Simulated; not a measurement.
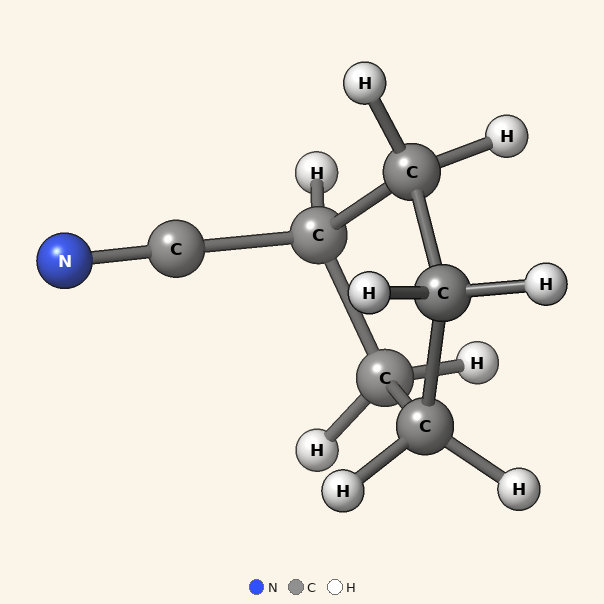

The structure as it stands in the input.

Input file:

```yaml
crystal:
  periodic: [false, false, false]
  atoms:
    - {symbol: N, position_ang: [1.180380, -2.731661, 0.433263]}
    - {symbol: C, position_ang: [0.879184, -1.654589, 0.702062]}
    - {symbol: C, position_ang: [0.486377, -0.285964, 1.015001]}
    - {symbol: C, position_ang: [1.089689, 0.704546, 0.008802]}
    - {symbol: C, position_ang: [0.189732, 0.587549, -1.226375]}
    - {symbol: C, position_ang: [-1.174564, 0.075847, -0.711974]}
    - {symbol: C, position_ang: [-1.020923, -0.083140, 0.804556]}
    - {symbol: H, position_ang: [0.795922, -0.077474, 2.042261]}
    - {symbol: H, position_ang: [2.141680, 0.509318, -0.201336]}
    - {symbol: H, position_ang: [1.017433, 1.703385, 0.447532]}
    - {symbol: H, position_ang: [0.106527, 1.542611, -1.747101]}
    - {symbol: H, position_ang: [0.616242, -0.123815, -1.935925]}
    - {symbol: H, position_ang: [-1.412501, -0.886881, -1.168043]}
    - {symbol: H, position_ang: [-1.993215, 0.753655, -0.958140]}
    - {symbol: H, position_ang: [-1.621024, -0.894043, 1.218426]}
    - {symbol: H, position_ang: [-1.303738, 0.837958, 1.321293]}
basis:
  gaussian: {orbitals: "6-31G*"}
hamiltonian: {xc: {name: r2SCAN}, dispersion: d3bj}
md: {timestep: 2 fs, n_steps: 20, ensemble: nvt_langevin, temperature: 300, initial_velocities: maxwell_boltzmann, friction: 0.01, seed: 285}
```

Command:

```sh
dft run in.yaml --threads 2 --pin off --events-out ev --progress --plain --max-ram 32768MiB --backend cpu
```

Output (its end):

```
mean field -7853.29365711 eV, -288.6032187453 hartree, gradient 2.0e-5 eV, S^2 0.000000; 1 other end points of the search recorded, 0 dependent functions left out
the calculation of the forces begins
reference -7853.29366445 eV, -288.6032190148 hartree; 26, 26 occupied and 97, 97 virtual orbitals, 1562 factors
md step    20: t =    40.00 fs  T =   188.2 K  F+E_penalty+E_count = -7853.41200336 eV  E_kin = 0.389263 eV  (51 SCF iters, 3 dispersion substeps)
Total energy: -7853.41201069 eV, -288.6075681592 hartree
Atom 0 at     1.363915    -2.714001     0.214511 Å, force    -0.259731     0.575445     0.164331 eV/Å
Atom 1 at     0.958782    -1.687104     0.606473 Å, force     0.001487     0.222538     0.540368 eV/Å
Atom 2 at     0.445726    -0.362921     1.063138 Å, force    -0.409372    -0.331250    -0.888118 eV/Å
Atom 3 at     1.000252     0.759703     0.167387 Å, force     0.991085     0.030369     0.787298 eV/Å
Atom 4 at     0.207730     0.659398    -1.080354 Å, force    -0.189310    -0.529357    -1.524446 eV/Å
Atom 5 at    -1.111280    -0.067900    -0.766114 Å, force    -0.907533     0.339025    -0.865784 eV/Å
Atom 6 at    -1.088639    -0.222635     0.732128 Å, force     0.912553    -0.726735     0.681620 eV/Å
Atom 7 at     0.594520    -0.149635     2.116262 Å, force     0.440751    -0.445281     0.388009 eV/Å
Atom 8 at     2.083478     0.756057    -0.041595 Å, force    -0.194375    -0.284855     0.299986 eV/Å
Atom 9 at     0.796371     1.681632     0.669878 Å, force    -0.177001     0.889697     0.636462 eV/Å
Atom 10 at     0.044395     1.606115    -1.566042 Å, force     0.006276     0.645795    -0.263336 eV/Å
Atom 11 at     0.816501     0.053528    -1.748293 Å, force    -0.155085    -0.163816    -0.594525 eV/Å
Atom 12 at    -1.137556    -1.015536    -1.314206 Å, force     0.007467    -0.239239     0.297314 eV/Å
Atom 13 at    -2.020719     0.478495    -1.114265 Å, force     0.560040    -0.118110     0.240512 eV/Å
Atom 14 at    -1.628898    -1.078546     1.147661 Å, force    -0.321603     0.143187    -0.055809 eV/Å
Atom 15 at    -1.385979     0.711704     1.215017 Å, force    -0.305648    -0.007413     0.156120 eV/Å
Dipole moment:    -0.327365     0.766221     0.155412 e Å
```

The run converged.

Timing: the calculation behind this (16 atoms in its input) needed 2.1 min of wall time on 2 threads of AMD EPYC 7R13. The host was shared, and the program was a development build.
